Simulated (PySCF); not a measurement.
**NMR shielding calculation, with input and output: Ga8N8H10**

The run: NMR shielding calculation of Ga8N8H10. Method and program: GIAO KT3/STO-3G NMR shielding, non-relativistic, gas phase (PySCF 2.14.0).

The run did not end well. The geometry comes from this level: GFN2-xTB.

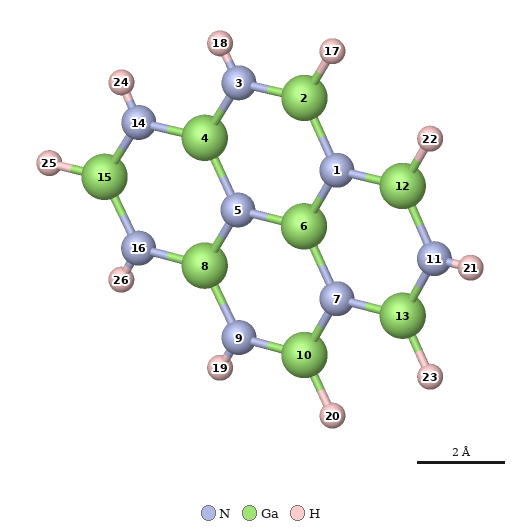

The structure (ball-and-stick view, seen at a tilt; atoms are numbered from 1 in the order of the input). Sticks mark near contacts.

**Input**
```
{"job": {"kind": "nmr", "basis": "STO-3G", "pop": false, "xc": "KT3"}, "charge": 0, "multiplicity": 1}
N      0.780097     2.300217    -0.003164
Ga    -0.808083     3.235682    -0.001674
N     -2.381346     2.293657    -0.001111
Ga    -2.418563     0.443654    -0.000906
N     -0.816399    -0.471570     0.001030
Ga     0.783498     0.452658    -0.001588
N      2.382400    -0.473503    -0.001608
Ga    -0.825769    -2.316460     0.001608
N      0.795614    -3.208729    -0.000436
Ga     2.398093    -2.316679     0.000898
N      3.945213     2.279605    -0.000596
Ga     2.368936     3.237156    -0.001337
Ga     3.987413     0.435824     0.001749
N     -4.006050    -0.504512    -0.003982
Ga    -4.051353    -2.338044     0.000878
N     -2.441068    -3.216265     0.005378
H     -0.796193     4.787322    -0.000798
H     -3.272018     2.781764    -0.002223
H      0.773582    -4.224196     0.002654
H      3.747912    -3.082303     0.002879
H      4.825905     2.788166     0.001613
H      2.360580     4.790948    -0.000125
H      5.329813    -0.346539     0.007352
H     -4.871624     0.028406    -0.002001
H     -5.390075    -3.110132     0.000881
H     -2.413443    -4.232358     0.002593
```

The first line tells a small driver script what to run in PySCF; the rest is the geometry in Å.

Run on 2 CPU threads, shared host.

Command:
```bash
OMP_NUM_THREADS=2 python <driver script> task.json out
```

**Log**
```
start: PBE on a coarse grid of 118089 points
cycle   1  E = -15624.6466328933  dE =  1.215e+01  |g| = 1.047e+01  |ddm| = 9.722e+00
cycle   2  E = -15422.1076360814  dE =  2.025e+02  |g| = 1.802e+01  |ddm| = 2.631e+01
cycle   3  E = -15432.7036505474  dE = -1.060e+01  |g| = 1.218e+01  |ddm| = 2.746e+01
cycle   4  E = -15421.6410559569  dE =  1.106e+01  |g| = 9.228e+00  |ddm| = 2.990e+01
cycle   5  E = -15413.1061766005  dE =  8.535e+00  |g| = 7.750e+00  |ddm| = 3.263e+01
cycle   6  E = -15333.3384999035  dE =  7.977e+01  |g| = 1.393e+01  |ddm| = 3.123e+01
cycle   7  E = -15572.0569521140  dE = -2.387e+02  |g| = 7.395e+00  |ddm| = 1.728e+01
cycle   8  E = -15646.4654554544  dE = -7.441e+01  |g| = 3.509e+00  |ddm| = 1.826e+01
cycle   9  E = -15338.1833908209  dE =  3.083e+02  |g| = 1.430e+01  |ddm| = 2.379e+01
cycle  10  E = -15414.3663942117  dE = -7.618e+01  |g| = 1.509e+01  |ddm| = 1.137e+01
cycle  11  E = -15402.3142954413  dE =  1.205e+01  |g| = 1.792e+01  |ddm| = 8.308e+00
...
cycle 121  E = -15716.6559796964  dE = -3.136e+00  |g| = 5.409e+00  |ddm| = 2.108e+00
cycle 122  E = -15716.6449274508  dE =  1.105e-02  |g| = 5.718e+00  |ddm| = 4.333e+00
cycle 123  E = -15585.0474956632  dE =  1.316e+02  |g| = 1.002e+01  |ddm| = 1.369e+01
cycle 124  E = -15724.9337447543  dE = -1.399e+02  |g| = 1.350e+00  |ddm| = 1.464e+01
cycle 125  E = -15719.4348039778  dE =  5.499e+00  |g| = 5.841e+00  |ddm| = 6.313e+00
cycle 126  E = -15682.8126211050  dE =  3.662e+01  |g| = 1.302e+01  |ddm| = 8.046e+00
cycle 127  E = -15675.2242052107  dE =  7.588e+00  |g| = 1.566e+01  |ddm| = 3.768e+00
cycle 128  E = -15667.3663932383  dE =  7.858e+00  |g| = 1.720e+01  |ddm| = 2.775e+00
cycle 129  E = -15661.0736003071  dE =  6.293e+00  |g| = 1.811e+01  |ddm| = 2.249e+00
cycle 130  E = -15653.7944259715  dE =  7.279e+00  |g| = 1.947e+01  |ddm| = 2.616e+00
SCF not converged, last energy = -15653.7944259715
```

**Outcome**

| quantity | value |
| --- | --- |
| outcome | not converged |
| total energy | −15653.794426 hartree |
| HOMO | 7.36 eV |
| LUMO | 11.51 eV |
| dipole moment | 130.94 D |
| wall time | 36 s (CPU time 61 s) |
| peak memory | 0.53 GiB |

Settings chosen away from the usual ones: KT3/STO-3G. The run did not converge. At least one of its steps failed, so the values that rest on that step are not results. Spin–orbit coupling is left out, which matters for the heavy atoms.

Hardware used: 2 threads of Arm Neoverse N1. The machine was shared with other jobs.
